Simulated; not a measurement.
# Li3AgB5: what a guessed cell relaxes into, part 2 of 2

The task: take a trial cell of Li3AgB5 to zero force and stress.

DFT PBE, scalar-relativistic, plane waves, PAW. The steps go on from the part before.

**4. Final relaxation**

The end of the coarse run is made exact in the group found at a tolerance of 0.06 Å and reduced to its primitive cell.

File input.yaml:

```yaml
crystal:
  lattice:
    - [4.5367914268, 0.0, 0.0]
    - [-2.2683957134, 3.9289766272, 0.0]
    - [0.0, 0.0, 5.302168359]
  atoms:
    - { symbol: Li, position: [0.5, 0.0, 0.5] }
    - { symbol: Li, position: [0.0, 0.5, 0.5] }
    - { symbol: Li, position: [0.5, 0.5, 0.5] }
    - { symbol: Ag, position: [0.0, 0.0, 0.0] }
    - { symbol: B, position: [0.3333333333, 0.6666666667, 0.1531674595] }
    - { symbol: B, position: [0.6666666667, 0.3333333333, 0.1531674595] }
    - { symbol: B, position: [0.6666666667, 0.3333333333, 0.8468325405] }
    - { symbol: B, position: [0.3333333333, 0.6666666667, 0.8468325405] }
    - { symbol: B, position: [0.0, 0.0, 0.5] }
basis:
  ecutwfc: 420
kpoints:
  mp_grid: { grid: [12, 12, 8] }
hamiltonian:
  xc: pbe
scf:
  occupations: { method: gaussian, width: 0.1 }
output:
  forces: true
  stress: true
  eigenvalues: true
  write_density: true
  write_potential: true
  elf: true
  volumetric_format: npy
relax:
  adjacent_minimum: "off"
  f_tol: 0.01
  max_steps: 80
  cell: { stress_tol: 0.05 }
```

Started as:

```sh
$ dft run input.yaml --threads 1 --pin off --max-ram 2048MiB --backend cpu --events-out ev --progress --plain --runs-dir out
```

Standard output, shortened:

```text
Warning: RAYON_NUM_THREADS=1 ignored (pool sized by the plan → 1); use --threads N
[...]
Pseudopotentials: kind: paw
Pseudopotential: Li, paw, valence charge 3, recommended cutoff 420 eV (normal), Li.paw
Pseudopotential: Ag, paw, valence charge 19, recommended cutoff 420 eV (normal), Ag.paw
Pseudopotential: B, paw, valence charge 3, recommended cutoff 420 eV (normal), B.paw
Functional definition: PBE
[...]
Crystal: 9 atoms, lattice volume = 94.511 Å³
Basis set: ecut = 420 eV, 1859 PW (Γ), exchange–correlation on 64×64×72 points (8 copies of the dense FFT grid, shifted against one another)
Bands: 31, of which v1, the nominal top of the filled ones, is band 22 counted from 1 (21 counted from 0)
Symmetry: 24 space group operations
Space group: P6/mmm (ITA 191), of the structure as read, at distance tolerance 4.6e-5 Å
k-points: 95 of 1152
[...]
  cell:  # Å, volume = 94.6566 Å³
    - [4.53677744050927, -5.115217530359784e-34, 6.394021912949732e-34]
    - [-2.268388720254635, 3.9289645147971726, 5.939674968323721e-34]
    - [7.846358000360254e-34, 1.2703627238678507e-33, 5.310379220985547]
  atoms:
    - { symbol: Li, position: [0.5, 1.8041573745386389e-35, 0.5] }
    - { symbol: Li, position: [-1.6730819183177578e-34, 0.5, 0.5] }
    - { symbol: Li, position: [0.5, 0.5, 0.5] }
    - { symbol: Ag, position: [-7.507653388707313e-35, 1.9062794900785626e-35, 3.6996096331005626e-36] }
    - { symbol: B, position: [0.33333333333333337, 0.6666666666666669, 0.15272255949684513] }
    - { symbol: B, position: [0.6666666666666667, 0.33333333333333337, 0.15272255949684513] }
    - { symbol: B, position: [0.6666666666666667, 0.33333333333333337, 0.847277440503155] }
    - { symbol: B, position: [0.33333333333333337, 0.6666666666666669, 0.847277440503155] }
    - { symbol: B, position: [-7.996531060689758e-35, -4.7316580200164526e-35, 0.5] }
```

Wall time 62 s (1 thread of Intel Xeon Platinum 8259CL at 2.50GHz (Skylake/Cascade Lake), shared host); peak memory 0.58 GiB.

The steps of the relaxation:

| step | E - E(step 1) (eV/cell) | largest force component (eV/Å) | pressure (GPa) | volume (Å³) |
| --- | --- | --- | --- | --- |
| 1 | 0.0000 | 0.0674 | 0.06 | 94.51 |
| 2 | -0.0003 | 0.0215 | 0.01 | 94.61 |
| 3 | -0.0003 | 0.0006 | 0.00 | 94.66 |
| 4 | -0.0004 | 0.0006 | 0.00 | 94.66 |

Step 1 is the start. Step 4 repeats the geometry before it on a plane-wave basis chosen anew for that cell, so its energy need not be comparable with the rows above.

|  | before | after | change |
| --- | --- | --- | --- |
| a (Å) | 4.537 | 4.537 | 0.0 % |
| b (Å) | 4.537 | 4.537 | 0.0 % |
| c (Å) | 5.302 | 5.310 | +0.2 % |
| volume (Å³/atom) | 10.50 | 10.52 | +0.2 % |
| shortest distance (Å) | 1.624 | 1.622 | -0.1 % |
| space group (0.01 Å) | P6/mmm | P6/mmm | same |

The run keeps the 24 symmetry operations of the start, so it could not have lowered the symmetry.

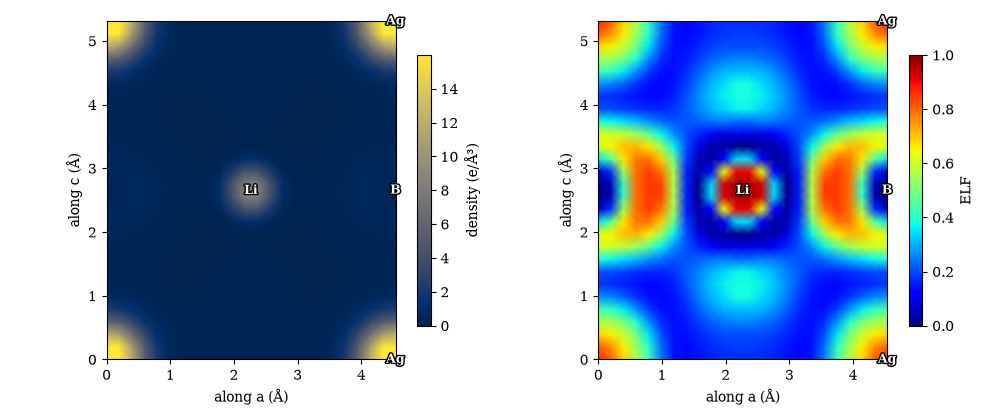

Density (left) and ELF (right) in a lattice plane of the grid's cell (edges 4.54 and 5.31 Å, at 0.000 of the third edge), which holds Li and Ag and B. Only atoms in the plane are labelled; the density scale stops at 15.99 e/Å³. Both are smooth fields of the valence electrons: close to the nuclei they are not physical.

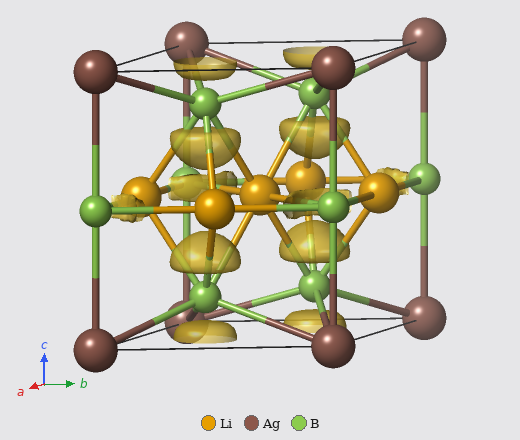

Surface of ELF = 0.85, drawn in one cell.

Maxima of ELF outside the ion cores: 0.98 on the B–B line, 0.8 Å from B; 0.96 beside B, off the lines to its neighbours, 1.0 Å from B; 0.87 on the B–Li line, 0.8 Å from B.

**5. Variant: mp_grid.grid [15, 15, 10], dispersion d4**

File input.yaml:

```yaml
crystal:
  lattice:
    - [4.5367774405, 0.0, 0.0]
    - [-2.2683887203, 3.9289645148, 0.0]
    - [0.0, 0.0, 5.310379221]
  atoms:
    - { symbol: Li, position: [0.5, 0.0, 0.5] }
    - { symbol: Li, position: [0.0, 0.5, 0.5] }
    - { symbol: Li, position: [0.5, 0.5, 0.5] }
    - { symbol: Ag, position: [0.0, 0.0, 0.0] }
    - { symbol: B, position: [0.3333333333, 0.6666666667, 0.1527225595] }
    - { symbol: B, position: [0.6666666667, 0.3333333333, 0.1527225595] }
    - { symbol: B, position: [0.6666666667, 0.3333333333, 0.8472774405] }
    - { symbol: B, position: [0.3333333333, 0.6666666667, 0.8472774405] }
    - { symbol: B, position: [0.0, 0.0, 0.5] }
basis:
  ecutwfc: 420
kpoints:
  mp_grid: { grid: [15, 15, 10] }
hamiltonian:
  xc: pbe
  dispersion: d4
scf:
  occupations: { method: gaussian, width: 0.1 }
output:
  forces: true
  eigenvalues: true
  stress: true
```

Started as:

```sh
$ dft run input.yaml --threads 1 --pin off --max-ram 2048MiB --backend cpu --events-out ev --progress --plain --runs-dir out
```

Standard output, shortened:

```text
Warning: RAYON_NUM_THREADS=1 ignored (pool sized by the plan → 1); use --threads N
[...]
[... 5 set-up lines as earlier in the session ...]
[...]
Crystal: 9 atoms, lattice volume = 94.657 Å³
Basis set: ecut = 420 eV, 1859 PW (Γ), exchange–correlation on 64×64×72 points (8 copies of the dense FFT grid, shifted against one another)
Bands: 31, of which v1, the nominal top of the filled ones, is band 22 counted from 1 (21 counted from 0)
[... 2 set-up lines as earlier in the session ...]
k-points: 162 of 2250
[...]
SCF converged after 7 iterations
Free energy (F): -8975.795040 eV
[...]
E sigma→0 (E₀):  -8975.786209 eV
Entropy (-TS):   -0.017661 eV (-1.962 meV/atom)
Fermi energy:    7.476160 eV
[...]
--- Forces (eV/Å), atoms counted from 1 ---
  atom   1  Li     0.00000000    -0.00000000     0.00000000
  atom   2  Li     0.00000000     0.00000000     0.00000000
  atom   3  Li     0.00000000    -0.00000000     0.00000000
  atom   4  Ag    -0.00000000     0.00000000     0.00000000
  atom   5  B     -0.00000000     0.00000000     0.00858225
  atom   6  B      0.00000000    -0.00000000     0.00858225
  atom   7  B      0.00000000    -0.00000000    -0.00858225
  atom   8  B     -0.00000000     0.00000000    -0.00858225
[...]
--- Stress (GPa, compression-positive) ---
       -2.992132       0.000000       0.000000
        0.000000      -2.992132      -0.000000
        0.000000      -0.000000      -3.012561
  P = ⅓ Tr σ = -2.9989 GPa (-29.989 kbar)
--- Band table (eV; the first three rows and the last of 162) ---
[...]
```

It took 23 s on 1 thread of Intel Xeon Platinum 8259CL at 2.50GHz (Skylake/Cascade Lake), shared host; peak memory 0.67 GiB.

```
    run     ending                                     energy change  pressure (GPa)  gap (eV)  force (eV/Å)  cycles  time
 step 4  converged                                                 0             0.0      0.00          0.00       -  62 s
variant  converged  -182.1 meV/atom (offset of the dispersion model)            -3.0      0.00          0.01       7  23 s
```

Changing the k-point mesh and dispersion term moves the energy by -182.1 meV/atom, and the pressure goes from 0.0 to -3.0 GPa.

**6. Outcome**

This closing draws on all 2 parts. Changes of volume or cell count from the first structure of part 1.

| quantity | value |
| --- | --- |
| symmetry at the end (tolerance 0.05 Å) | space group P6/mmm (No. 191) |
| conventional cell | a = 4.537 Å, b = 4.537 Å, c = 5.310 Å, α = 90.00°, β = 90.00°, γ = 120.00° |
| volume | 10.52 Å³/atom |
| energy over the elements | +1.11 eV/atom |
| gap on the mesh | none (metal) |

**Reading.** The space group P6/mmm (No. 191) is kept, and the volume per atom grows by 2.2 % from the first guess. The formation energy is positive, so the separate elements lie lower. No finished test with a distortion of lower symmetry is shown, so the end may be a saddle point.
